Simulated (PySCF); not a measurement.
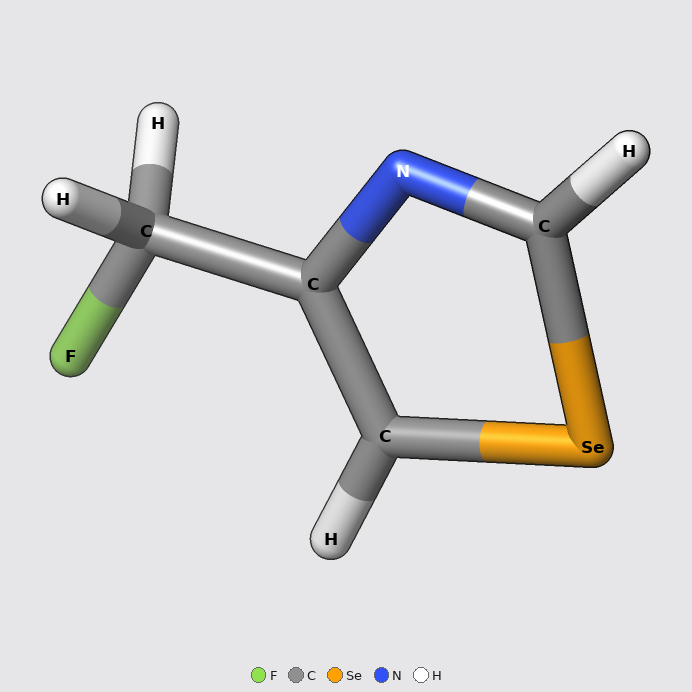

A stick model of a molecule.

The geometry was computed by an optimisation with GFN2-xTB. No frequency run is at hand to confirm it as a minimum.

Identify the structure.

The molecule is C₄H₄FNSe. SMILES: `FCc1c[se]cn1`. Independent rings (smallest set): 1 of 5 members, 1 of them aromatic. Among its groups: C–F bond. The point group is Cs. Coordination: 1 C tetrahedral; 3 C trigonal planar; 1 Se bent; 1 N bent.

The parts below concern this one geometry. Atoms keep their numbers from picture to picture.

**Geometry**

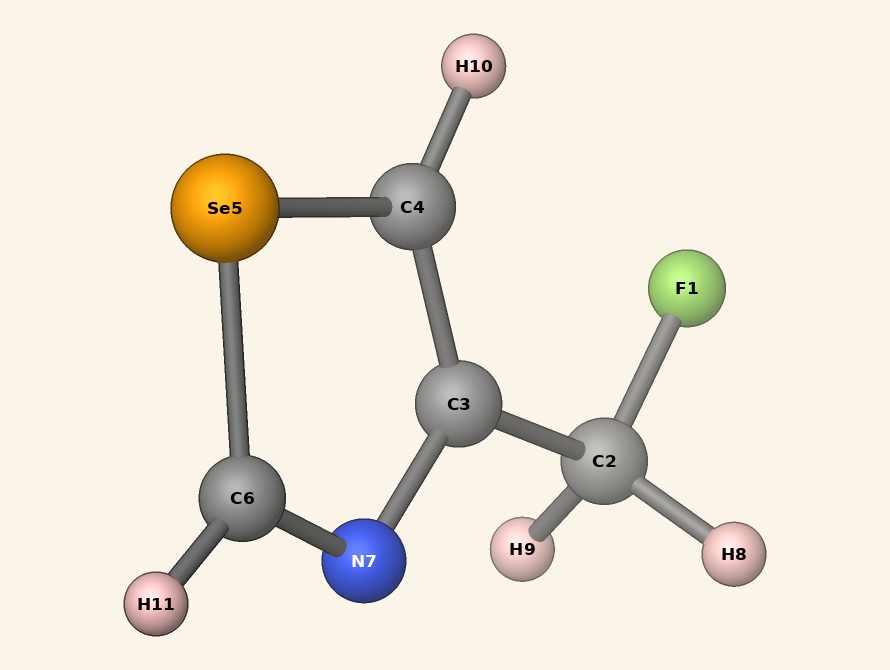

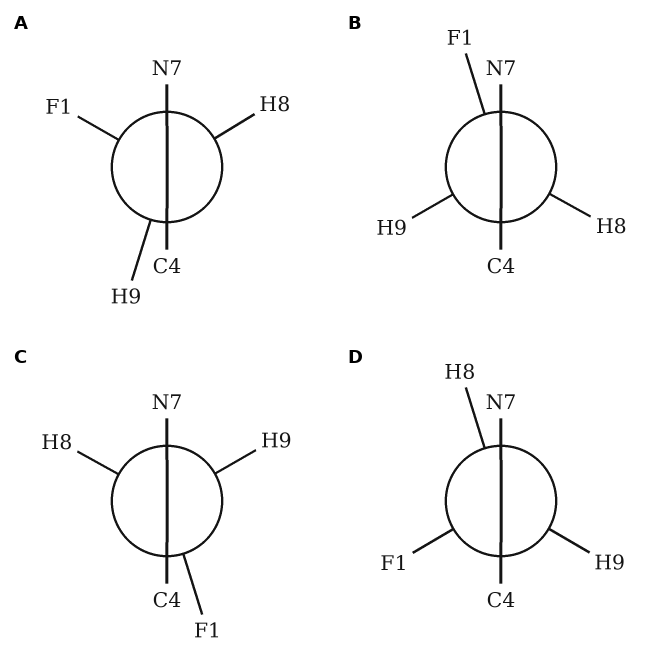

Atoms fade into the background with distance from the viewer. Bonds that would overlap in a projection are set slightly apart. No frequency run is at hand to confirm it as a minimum.

**Which Newman projection shows the view along C3–C2, with C3 in front?**

C. The torsion angle N7–C3–C2–F1 is 180°, antiperiplanar (anti).

**Excitation**

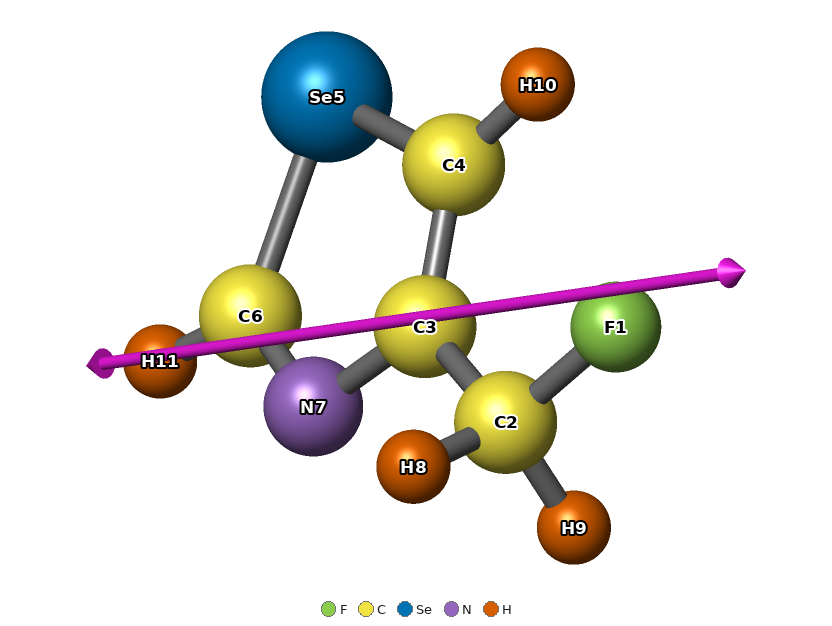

The double arrow shows the direction of the transition dipole to excited singlet state 4 (its length means nothing). No frequency run is at hand to confirm it as a minimum. Method: TDDFT PBE0/def2-SVPD, vertical, gas phase, core orbitals frozen in the response (PySCF 2.14.0).

**Where does the transition lie, and how strong is it?**

6.02 eV (206 nm), oscillator strength 0.043, mainly HOMO−2 → LUMO (weight 0.81); transition dipole 1.38 D.

**Polarisability**

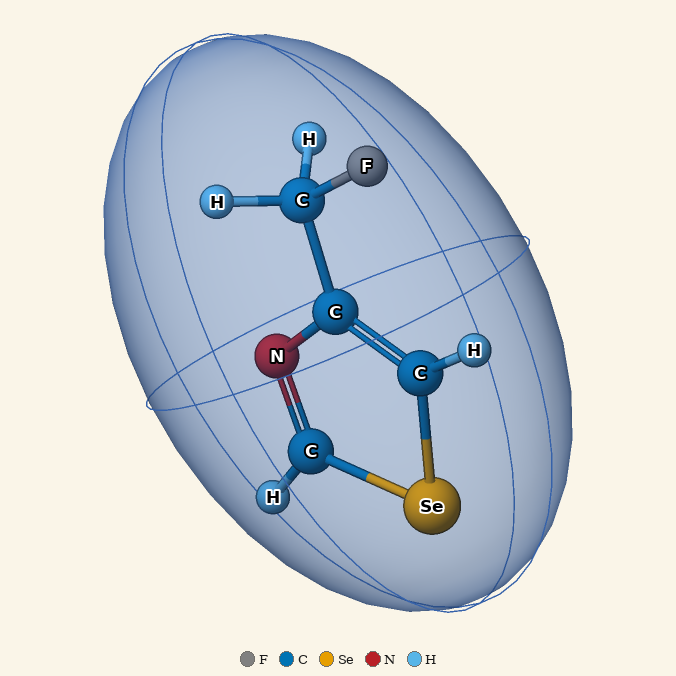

The ellipsoid shows the static dipole polarisability: its half-axes are proportional to the principal values. No frequency run is at hand to confirm it as a minimum. Method: PBE0/def2-SVPD (PySCF 2.14.0).

**How large and how anisotropic is the polarisability?**

Principal values 52.9, 78.7, 100.0 bohr³; mean 77.2 bohr³ (11.44 Å³); anisotropy 40.8 bohr³, so the longest axis is 1.89 times the shortest.

**Charges**

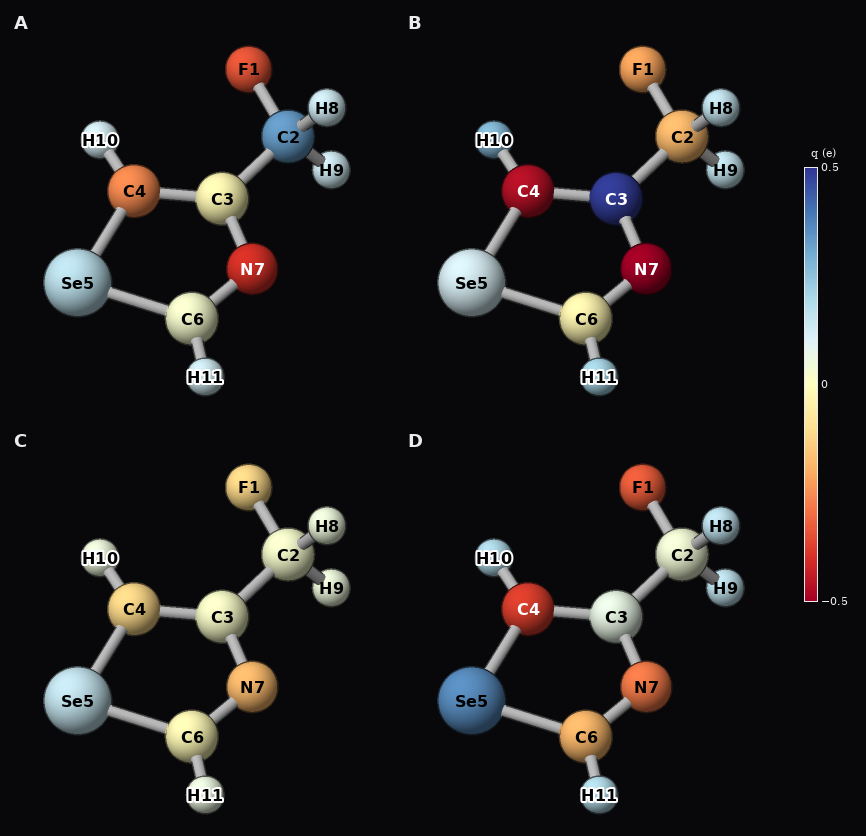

Atomic charges of one calculation by 4 schemes, on one colour scale. No frequency run is at hand to confirm it as a minimum. Level of theory: PBE0/pcSseg-1 (PySCF 2.14.0).

**The schemes are ESP-fitted, Hirshfeld, IAO, Mulliken. Which panel shows which?**

A Mulliken, B ESP-fitted, C Hirshfeld, D IAO.

List the charges (e), one line for each set of equivalent atoms.

```tsv
atom	Mulliken	ESP-fitted	Hirshfeld	IAO
F1	−0.33	−0.21	−0.11	−0.32
C2	0.33	−0.17	0.03	0.04
C3	−0.02	0.49	0.02	0.07
C4	−0.25	−0.46	−0.11	−0.37
Se5	0.16	0.11	0.15	0.35
C6	0.02	−0.03	−0.02	−0.17
N7	−0.40	−0.50	−0.17	−0.27
H8, H9	0.13	0.15	0.05	0.16
H10	0.11	0.27	0.05	0.19
H11	0.13	0.20	0.06	0.18
```

Mulliken values depend strongly on the basis set and can even reverse the polarity of a bond. The geometry is semi-empirical. Around Se such bond lengths and angles can be off by a tenth of an ångström or more and by several degrees, and values that hang on the shape move with them.

Wall time of the runs with 11 atoms in the input: PBE0/pcSseg-1 NMR shielding, 20 s; TDDFT PBE0/def2-SVPD, 27 s. They ran on one thread of Arm Neoverse V1. The times give a sense of scale, and aren't a controlled comparison. The hosts were shared with other jobs, which can slow a run.
